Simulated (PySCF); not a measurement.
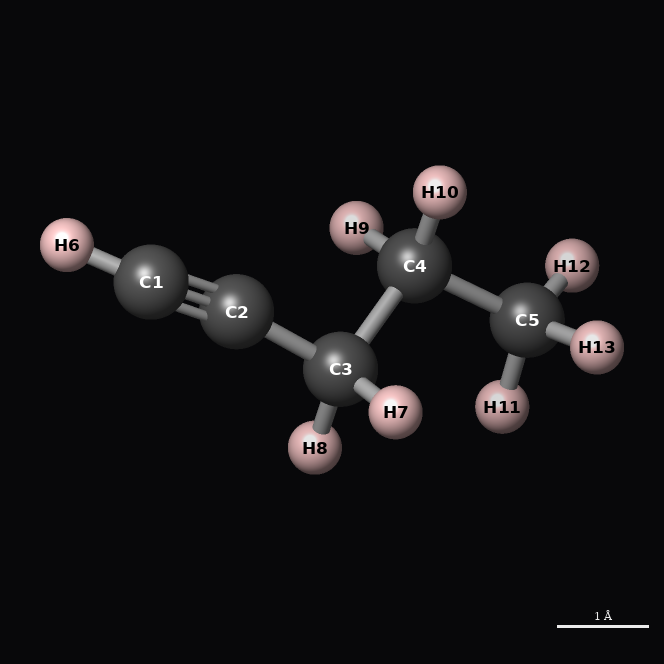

The atoms are numbered. Geometry: a frame of a GFN2-xTB molecular-dynamics simulation, not a minimum.

Which atoms are bonded, and how long are the bonds?

```tsv
bond	length (Å)	order
C1–C2	1.205	triple
C1–H6	1.024	single
C2–C3	1.440	single
C3–C4	1.567	single
C3–H7	1.085	single
C3–H8	1.165	single
C4–C5	1.530	single
C4–H9	1.135	single
C4–H10	1.114	single
C5–H11	1.138	single
C5–H12	1.046	single
C5–H13	1.131	single
```

The PBE0/pcSseg-1 NMR shielding run behind this (13 atoms in its input) needed 25 s (wall time) on one thread (processor not recorded).
